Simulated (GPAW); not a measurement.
# Screening of a field by Ti2CCl2 MXene monolayer

Aim: the dipole that a field along the normal induces in Ti2CCl2 MXene monolayer.

Method: GPAW, PAW setups; layer in a repeated cell with vacuum, relaxation of atoms and in-plane cell, in the first sound run; inputs show where later runs differ, in GPAW 26.7.0.

## (1) Set-up

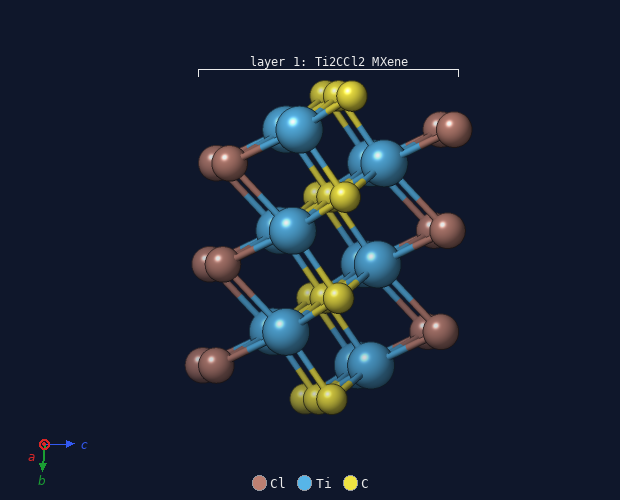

The cell as given, from the side, with the c axis across the page (chlorine pink, titanium blue, carbon yellow). 2×3×1 cells are drawn. Some periodic images of atoms are drawn too.

The cell holds 5 atoms: 2 Cl, 2 Ti and 1 C. Its edges and angles: a = 3.100 Å, b = 3.100 Å, c = 23.822 Å, α = 90.0°, β = 90.0°, γ = 120.0°. Vacuum lies along c.

## (2) Relaxation

Forces are removed first; all later runs use this geometry.

File run.py:

```python
import json
import numpy as np
from ase import Atoms
from ase.filters import FrechetCellFilter
from ase.optimize import BFGS
from gpaw import GPAW, PW

slab = Atoms(
    ['Cl', 'Ti', 'C', 'Ti', 'Cl'],
    positions=[
        [-0.00000, 1.78992, 9.00000],
        [1.55012, 0.89496, 10.68753],
        [0.00000, 0.00000, 11.91081],
        [-0.00000, 1.78992, 13.13408],
        [1.55012, 0.89496, 14.82161]],
    cell=[[3.10024, 0.0, 0.0], [-1.55012, 2.68489, 0.0], [0.0, 0.0, 23.8216]],
    pbc=[True, True, True])

slab.calc = GPAW(mode=PW(600), xc='PBE', kpts={'size': (12, 12, 1), 'gamma': True},
                 occupations={'name': 'fermi-dirac', 'width': 0.05}, nbands='160%',
                 convergence={'density': 1e-05}, maxiter=200,
                 symmetry={'tolerance': 1e-3}, txt='slab.txt')
result = {}
# The in-plane cell is free; stress needs a cell that repeats along all three vectors
path = []
opt = BFGS(FrechetCellFilter(slab, mask=[1, 1, 0, 0, 0, 1]), maxstep=0.2)
opt.attach(lambda: path.append((slab.get_potential_energy(), slab.positions.tolist(), slab.get_forces().tolist())))
result['relaxed'] = bool(opt.run(fmax=0.02, steps=45))
result['path'] = path
result['cell'] = slab.cell.tolist()
print('in-plane lattice', slab.cell.cellpar().round(4)[[0, 1, 5]])
energy = slab.get_potential_energy()
fermi = slab.calc.get_fermi_level()
v = slab.calc.get_electrostatic_potential().mean((0, 1)) - fermi
n = slab.calc.get_pseudo_density().mean((0, 1))
L = slab.cell[2, 2]
z = np.arange(len(v)) * L / len(v)
low, high = slab.positions[:, 2].min(), slab.positions[:, 2].max()
below, above = np.interp([low - 6.8, high + 6.8], z, v)
slopes = [np.interp(x, z, np.gradient(v, z)) for x in (low - 6.8, high + 6.8)]
eps = np.array([[slab.calc.get_eigenvalues(k, s) for k in range(len(slab.calc.get_ibz_k_points()))]
                for s in range(slab.calc.get_number_of_spins())]) - fermi
top, bottom = eps[eps < 0].max(), eps[eps > 0].min()
dipole = slab.get_dipole_moment()[2]
print(f'energy {energy:.4f} eV, Fermi level {fermi:.4f} eV, dipole {dipole:.5f} e A')
print(f'potential 6.8 A off the faces, from the Fermi level: lower {below:.4f} eV, upper {above:.4f} eV')
print(f'slope of the potential there: lower {slopes[0]:.5f}, upper {slopes[1]:.5f} eV/A')
print(f'nearest levels on the mesh: {top:.4f} and {bottom:.4f} eV')
print('magnetic moment', round(slab.get_magnetic_moment(), 3))
result.update(energy=energy, fermi=fermi, dipole=dipole, below=below, above=above, slopes=slopes, edges=[top, bottom],
              z=z.tolist(), v=v.tolist(), n=n.tolist(), positions=slab.positions.tolist(),
              forces=slab.get_forces(apply_constraint=False).tolist(), moments=slab.get_magnetic_moments().tolist())
json.dump(result, open('result.json', 'w'))
```

Started as:

```bash
$ OMP_NUM_THREADS=1 OPENBLAS_NUM_THREADS=1 python run.py
```

Output:

```text
Step          Energy          fmax
BFGS:    0      -32.646736        1.901930
BFGS:    1      -32.750741        1.172847
BFGS:    2      -32.862900        0.676151
BFGS:    3      -32.901560        0.644557
BFGS:    4      -32.964629        0.836649
BFGS:    5      -33.023121        0.702066
BFGS:    6      -33.061071        0.210332
BFGS:    7      -33.063641        0.124160
BFGS:    8      -33.064445        0.105039
BFGS:    9      -33.065367        0.118928
BFGS:   10      -33.065795        0.060694
BFGS:   11      -33.065947        0.010137
in-plane lattice [  3.2307   3.2307 120.    ]
energy -33.0565 eV, Fermi level -0.1938 eV, dipole 0.00020 e A
potential 6.8 A off the faces, from the Fermi level: lower 4.6194 eV, upper 4.6187 eV
slope of the potential there: lower 0.00017, upper 0.00013 eV/A
nearest levels on the mesh: -0.0122 and 0.0113 eV
magnetic moment 0.0
```

The job ended after 6.6 min (1 thread of AMD EPYC 9B45 (Zen 5), shared host; peak memory 0.48 GiB).

This run has no spin polarisation, although Ti can carry a moment.

Numbers from this step:

| Quantity | Value |
| --- | --- |
| dipole along the normal | 2.02e-4 e·Å |
| levels nearest the Fermi level on the mesh | -0.01225, 0.01130 eV from the Fermi level |

The electrostatic potential energy of an electron (without an applied field's), less the Fermi level, planar mean oscillates, so the rows of the table below give means over windows of 1.59 Å about each position, cut where the curve ends. Its maxima inside the range that stand out by 2 % of the span (Å: eV): 9.9: -3.77, 11.5: -7.94, 12.4: -7.94, 13.9: -3.77. Its minima: 9.2: -18.7, 10.9: -16.3, 11.9: -11.7, 13.0: -16.3, 14.6: -18.7.

Electrostatic potential energy of an electron (without an applied field's), less the Fermi level, planar mean against z; means over each step:

```csv
z (Å),"electrostatic potential energy of an electron (without an applied field's), less the Fermi level, planar mean (eV)"
0.80,4.62
2.39,4.62
3.98,4.62
5.57,4.62
7.16,4.46
8.75,-7.08
10.34,-9.65
11.93,-9.73
13.52,-9.59
15.11,-6.84
16.70,4.47
18.29,4.62
19.88,4.62
21.47,4.62
23.06,4.62
```

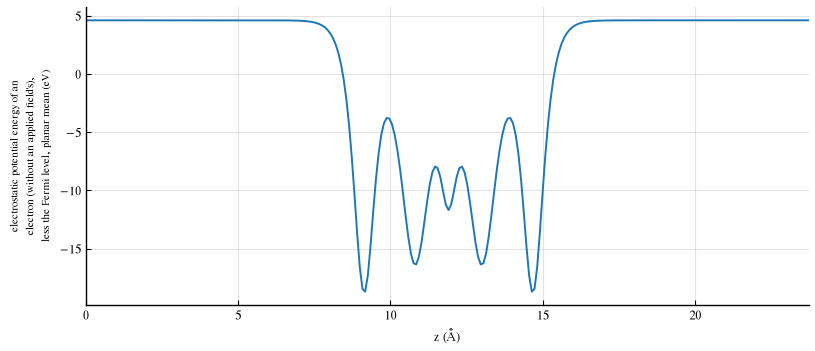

Electrostatic potential energy of an electron (without an applied field's), less the Fermi level, planar mean, plotted against z.

The pseudo valence density, planar mean oscillates, so the rows of the table below give means over windows of 1.41 Å about each position, cut where the curve ends. Its maxima inside the range that stand out by 2 % of the span (Å: e/Å³): 9.4: 0.548, 10.8: 1.36, 13.1: 1.36, 14.5: 0.548. Its minima: 10.1: 0.335, 11.8: 0.540, 13.8: 0.335.

Pseudo valence density, planar mean against z; means over each step:

| z (Å) | pseudo valence density, planar mean (e/Å³) |
| --- | --- |
| 4.93 | 5.2e-6 |
| 6.34 | 5.4e-4 |
| 7.75 | 0.0654 |
| 9.16 | 0.471 |
| 10.57 | 0.845 |
| 11.98 | 0.623 |
| 13.39 | 0.795 |
| 14.80 | 0.454 |
| 16.21 | 0.0411 |
| 17.62 | 3.3e-4 |
| 19.03 | 3.3e-6 |

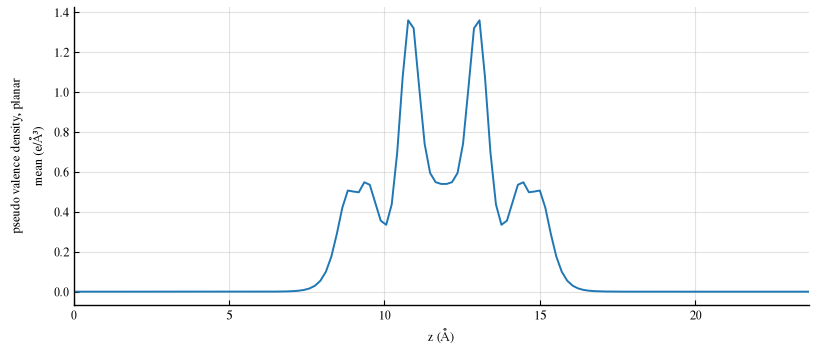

Pseudo valence density, planar mean against z.

The relaxation lowered the energy of the cell by 0.419 eV (energies extrapolated to zero smearing; the optimiser's log prints free energies). The largest force left on a free atom is 0.010 eV/Å.

## (3) The slab's potential

The work function is the vacuum plateau of the electrostatic potential less the Fermi level; a dipole layer lets the two faces have plateaus of their own.

This step: GPAW, PAW setups; slab in vacuum (GPAW 26.7.0).

The cell differs from the one that the last finished run ended in (c 23.822 → 23.549 Å).

Edit run.py of step 2 so:

```diff
@@ -3,4 +3,2 @@
 from ase import Atoms
-from ase.filters import FrechetCellFilter
-from ase.optimize import BFGS
 from gpaw import GPAW, PW
@@ -10,23 +8,16 @@
     positions=[
-        [-0.00000, 1.78992, 9.00000],
-        [1.55012, 0.89496, 10.68753],
-        [0.00000, 0.00000, 11.91081],
-        [-0.00000, 1.78992, 13.13408],
-        [1.55012, 0.89496, 14.82161]],
-    cell=[[3.10024, 0.0, 0.0], [-1.55012, 2.68489, 0.0], [0.0, 0.0, 23.8216]],
-    pbc=[True, True, True])
+        [-0.00000, 1.86523, 9.00000],
+        [1.61534, 0.93261, 10.68378],
+        [-0.00000, 0.00000, 11.77440],
+        [-0.00000, 1.86523, 12.86501],
+        [1.61534, 0.93261, 14.54879]],
+    cell=[[3.23068, -0.0, 0.0], [-1.61534, 2.79785, 0.0], [0.0, 0.0, 23.5488]],
+    pbc=[True, True, False])
 
-slab.calc = GPAW(mode=PW(600), xc='PBE', kpts={'size': (12, 12, 1), 'gamma': True},
+slab.calc = GPAW(mode=PW(500), xc='PBE', kpts={'size': (12, 12, 1), 'gamma': True},
                  occupations={'name': 'fermi-dirac', 'width': 0.05}, nbands='160%',
                  convergence={'density': 1e-05}, maxiter=200,
+                 poissonsolver={'dipolelayer': 'xy'},
                  symmetry={'tolerance': 1e-3}, txt='slab.txt')
 result = {}
-# The in-plane cell is free; stress needs a cell that repeats along all three vectors
-path = []
-opt = BFGS(FrechetCellFilter(slab, mask=[1, 1, 0, 0, 0, 1]), maxstep=0.2)
-opt.attach(lambda: path.append((slab.get_potential_energy(), slab.positions.tolist(), slab.get_forces().tolist())))
-result['relaxed'] = bool(opt.run(fmax=0.02, steps=45))
-result['path'] = path
-result['cell'] = slab.cell.tolist()
-print('in-plane lattice', slab.cell.cellpar().round(4)[[0, 1, 5]])
 energy = slab.get_potential_energy()
```

Output:

```text
energy -32.9893 eV, Fermi level -0.1425 eV, dipole -0.00010 e A
potential 6.8 A off the faces, from the Fermi level: lower 4.6178 eV, upper 4.6206 eV
slope of the potential there: lower 0.00001, upper -0.00001 eV/A
nearest levels on the mesh: -0.0122 and 0.0114 eV
magnetic moment 0.0
```

Run time: 41 s. Hardware: 1 thread; peak memory 0.28 GiB.

Numbers from this step:

| Item | Value |
| --- | --- |
| dipole along the normal | -1.02e-4 e·Å |
| levels nearest the Fermi level on the mesh | -0.01222, 0.01135 eV from the Fermi level |
| upper work function | 4.621 eV |
| lower work function | 4.618 eV |

The electrostatic potential energy of an electron (without an applied field's), less the Fermi level, planar mean oscillates, so the rows of the table below give means over windows of 1.6 Å about each position, cut where the curve ends. Its maxima inside the range that stand out by 2 % of the span (Å: eV): 9.8: -3.74, 11.4: -7.99, 12.2: -7.99, 13.8: -3.74. Its minima: 9.0: -18.7, 10.6: -16.3, 11.8: -11.7, 12.9: -16.3, 14.5: -18.7.

Table of electrostatic potential energy of an electron (without an applied field's), less the Fermi level, planar mean by z; means over each step:

| z (Å) | electrostatic potential energy of an electron (without an applied field's), less the Fermi level, planar mean (eV) |
| --- | --- |
| 0.80 | 4.62 |
| 2.40 | 4.62 |
| 4.00 | 4.62 |
| 5.60 | 4.62 |
| 7.20 | 4.32 |
| 8.80 | -8.24 |
| 10.40 | -10.2 |
| 12.00 | -10.3 |
| 13.60 | -9.40 |
| 15.20 | -4.33 |
| 16.80 | 4.56 |
| 18.40 | 4.62 |
| 20.00 | 4.62 |
| 21.60 | 4.62 |
| 23.20 | 4.62 |

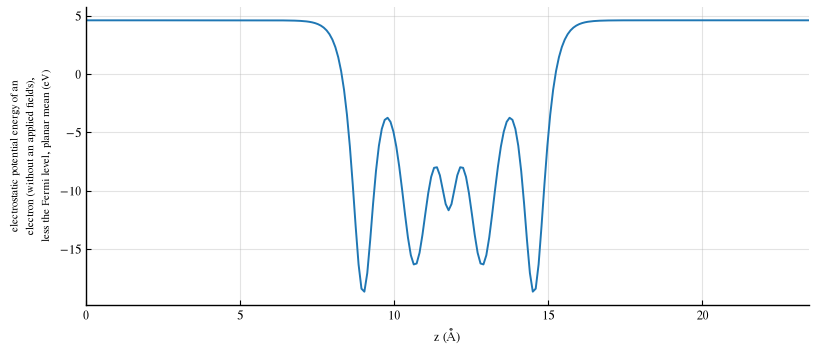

Electrostatic potential energy of an electron (without an applied field's), less the Fermi level, planar mean, plotted against z.

The pseudo valence density, planar mean oscillates, so the rows of the table below give means over windows of 1.51 Å about each position, cut where the curve ends. Its maxima inside the range that stand out by 2 % of the span (Å: e/Å³): 9.2: 0.551, 10.7: 1.38, 12.8: 1.38, 14.3: 0.551. Its minima: 9.8: 0.340, 11.9: 0.540, 13.8: 0.340.

Pseudo valence density, planar mean against z; means over each step:

```
z (Å)  pseudo valence density, planar mean (e/Å³)
 5.29                                      2.8e-5
 6.80                                     0.00451
 8.31                                       0.279
 9.82                                       0.571
11.33                                       0.795
12.84                                       0.874
14.35                                       0.464
15.86                                      0.0892
17.37                                      5.6e-4
18.88                                      3.9e-6
```

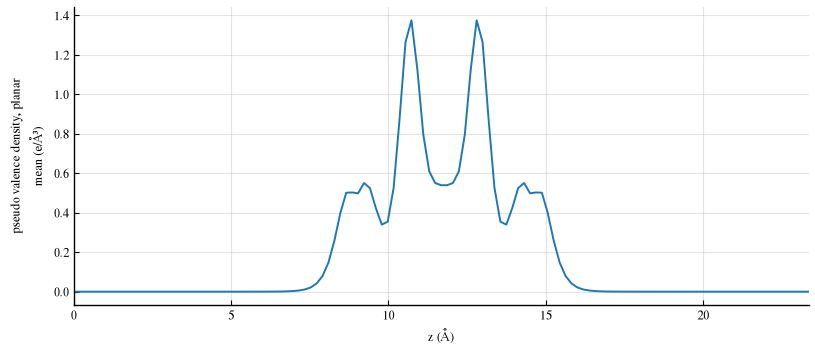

Pseudo valence density, planar mean, plotted against z.

The potential is flat to 1.3e-5 eV/Å where it is read, so the vacuum is wide enough.

## (4) In a field

A uniform field along the normal polarises the slab; the atoms stay fixed, so this is the electronic response alone.

Edit run.py of step 3 so:

```diff
@@ -4,2 +4,3 @@
 from gpaw import GPAW, PW
+from gpaw.external import ConstantElectricField
 
@@ -20,2 +21,3 @@
                  poissonsolver={'dipolelayer': 'xy'},
+                 external=ConstantElectricField(-0.2, [0, 0, 1]),
                  symmetry={'tolerance': 1e-3}, txt='slab.txt')
```

Output:

```text
energy -32.9962 eV, Fermi level -0.1435 eV, dipole -0.06906 e A
potential 6.8 A off the faces, from the Fermi level: lower 3.9296 eV, upper 5.3121 eV
slope of the potential there: lower 0.00001, upper -0.00002 eV/A
nearest levels on the mesh: -0.0122 and 0.0114 eV
magnetic moment 0.0
```

It took 2.6 min on 1 thread; peak memory 0.6 GiB.

This step gave:

- dipole along the normal: -0.06906 e·Å
- levels nearest the Fermi level on the mesh: -0.01218, 0.01139 eV from the Fermi level
- potential below the slab, the applied field's own ramp left out: 3.930 eV from the Fermi level
- potential above the slab, the applied field's own ramp left out: 5.312 eV from the Fermi level

The electrostatic potential energy of an electron (without an applied field's), less the Fermi level, planar mean oscillates, so the rows of the table below give means over windows of 1.6 Å about each position, cut where the curve ends. Its maxima inside the range that stand out by 2 % of the span (Å: eV): 9.8: -4.10, 11.4: -8.06, 12.2: -7.91, 13.8: -3.38, 21.5: 5.31. Its minima: 9.0: -19.2, 10.6: -16.5, 11.8: -11.7, 12.9: -16.1, 14.5: -18.2.

Table of electrostatic potential energy of an electron (without an applied field's), less the Fermi level, planar mean by z; means over each step:

```csv
z (Å),"electrostatic potential energy of an electron (without an applied field's), less the Fermi level, planar mean (eV)"
0.80,4.01
2.40,3.93
4.00,3.93
5.60,3.93
7.20,3.64
8.80,-8.78
10.40,-10.4
12.00,-10.3
13.60,-9.06
15.20,-3.73
16.80,5.24
18.40,5.31
20.00,5.31
21.60,5.31
23.20,5.24
```

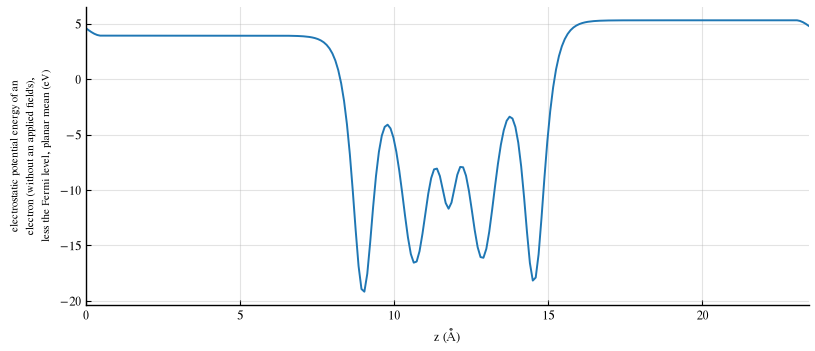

Electrostatic potential energy of an electron (without an applied field's), less the Fermi level, planar mean against z.

The dipole is now -0.0691 e Å, against -1.0e-4 in the run without a field.

## (5) Field on

Edit run.py of step 4 so:

```diff
@@ -21,3 +21,3 @@
                  poissonsolver={'dipolelayer': 'xy'},
-                 external=ConstantElectricField(-0.2, [0, 0, 1]),
+                 external=ConstantElectricField(-0.1, [0, 0, 1]),
                  symmetry={'tolerance': 1e-3}, txt='slab.txt')
```

Output:

```text
energy -32.9910 eV, Fermi level -0.1427 eV, dipole -0.03453 e A
potential 6.8 A off the faces, from the Fermi level: lower 4.2740 eV, upper 4.9652 eV
slope of the potential there: lower 0.00001, upper -0.00001 eV/A
nearest levels on the mesh: -0.0122 and 0.0114 eV
magnetic moment 0.0
```

It took 2.5 min on 1 thread; peak memory 0.6 GiB.

Numbers from this step:

| Property | Result |
| --- | --- |
| dipole along the normal | -0.03453 e·Å |
| levels nearest the Fermi level on the mesh | -0.01221, 0.01136 eV from the Fermi level |
| potential below the slab, the applied field's own ramp left out | 4.274 eV from the Fermi level |
| potential above the slab, the applied field's own ramp left out | 4.965 eV from the Fermi level |

The electrostatic potential energy of an electron (without an applied field's), less the Fermi level, planar mean oscillates, so the rows of the table below give means over windows of 1.6 Å about each position, cut where the curve ends. Its maxima inside the range that stand out by 2 % of the span (Å: eV): 9.8: -3.92, 11.4: -8.03, 12.2: -7.95, 13.8: -3.56. Its minima: 9.0: -18.9, 10.6: -16.4, 11.8: -11.7, 12.9: -16.2, 14.5: -18.4.

Electrostatic potential energy of an electron (without an applied field's), less the Fermi level, planar mean against z; means over each step:

| z (Å) | electrostatic potential energy of an electron (without an applied field's), less the Fermi level, planar mean (eV) |
| --- | --- |
| 0.80 | 4.31 |
| 2.40 | 4.27 |
| 4.00 | 4.27 |
| 5.60 | 4.27 |
| 7.20 | 3.98 |
| 8.80 | -8.51 |
| 10.40 | -10.3 |
| 12.00 | -10.3 |
| 13.60 | -9.23 |
| 15.20 | -4.03 |
| 16.80 | 4.90 |
| 18.40 | 4.96 |
| 20.00 | 4.97 |
| 21.60 | 4.97 |
| 23.20 | 4.93 |

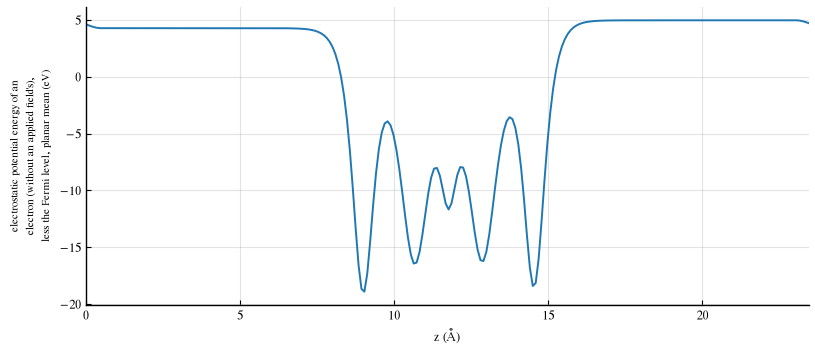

Electrostatic potential energy of an electron (without an applied field's), less the Fermi level, planar mean against z.

The dipole is now -0.0345 e Å, against -1.0e-4 in the run without a field.

## (6) In a field

Edit run.py of step 5 so:

```diff
@@ -21,3 +21,3 @@
                  poissonsolver={'dipolelayer': 'xy'},
-                 external=ConstantElectricField(-0.1, [0, 0, 1]),
+                 external=ConstantElectricField(-0.05, [0, 0, 1]),
                  symmetry={'tolerance': 1e-3}, txt='slab.txt')
```

Output:

```text
energy -32.9898 eV, Fermi level -0.1425 eV, dipole -0.01726 e A
potential 6.8 A off the faces, from the Fermi level: lower 4.4465 eV, upper 4.7921 eV
slope of the potential there: lower 0.00001, upper -0.00001 eV/A
nearest levels on the mesh: -0.0122 and 0.0113 eV
magnetic moment 0.0
```

Wall time 2.5 min (1 thread); peak memory 0.6 GiB.

The electrostatic potential energy of an electron (without an applied field's), less the Fermi level, planar mean oscillates, so the rows of the table below give means over windows of 1.6 Å about each position, cut where the curve ends. Its maxima inside the range that stand out by 2 % of the span (Å: eV): 9.8: -3.83, 11.4: -8.01, 12.2: -7.97, 13.8: -3.65. Its minima: 9.0: -18.8, 10.6: -16.4, 11.8: -11.7, 12.9: -16.3, 14.5: -18.5.

Electrostatic potential energy of an electron (without an applied field's), less the Fermi level, planar mean against z; means over each step:

| z (Å) | electrostatic potential energy of an electron (without an applied field's), less the Fermi level, planar mean (eV) |
| --- | --- |
| 0.80 | 4.47 |
| 2.40 | 4.45 |
| 4.00 | 4.45 |
| 5.60 | 4.45 |
| 7.20 | 4.15 |
| 8.80 | -8.38 |
| 10.40 | -10.2 |
| 12.00 | -10.3 |
| 13.60 | -9.31 |
| 15.20 | -4.18 |
| 16.80 | 4.73 |
| 18.40 | 4.79 |
| 20.00 | 4.79 |
| 21.60 | 4.79 |
| 23.20 | 4.77 |

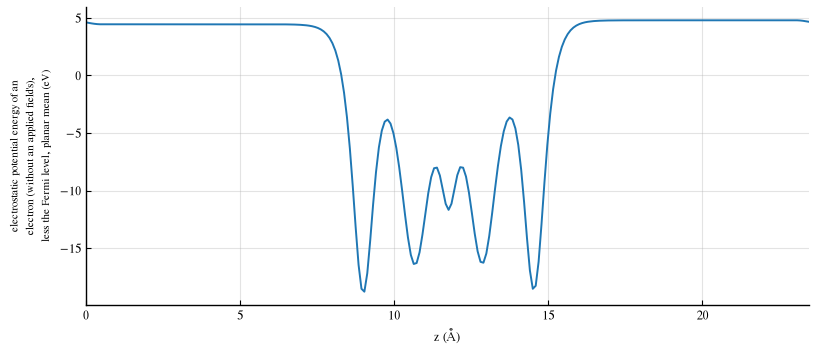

Electrostatic potential energy of an electron (without an applied field's), less the Fermi level, planar mean against z.

## (7) In a field

Edit run.py of step 6 so:

```diff
@@ -21,3 +21,3 @@
                  poissonsolver={'dipolelayer': 'xy'},
-                 external=ConstantElectricField(-0.05, [0, 0, 1]),
+                 external=ConstantElectricField(0.05, [0, 0, 1]),
                  symmetry={'tolerance': 1e-3}, txt='slab.txt')
```

Output:

```text
energy -32.9898 eV, Fermi level -0.1425 eV, dipole 0.01726 e A
potential 6.8 A off the faces, from the Fermi level: lower 4.7921 eV, upper 4.4465 eV
slope of the potential there: lower 0.00001, upper -0.00001 eV/A
nearest levels on the mesh: -0.0122 and 0.0113 eV
magnetic moment 0.0
```

Run time: 2.5 min. Hardware: 1 thread; peak memory 0.6 GiB.

(Part 1 of 2 ends here.)

[Logs are printed without paths, hosts, clocks, repeated set-up lines and the standing remarks that a program may print on its own settings, such as how far it seeks lower states.]

[Hosts, paths, dates, database ids (printed as entryN), source tags and the programs' standing remarks are cut or masked in the printed files.]
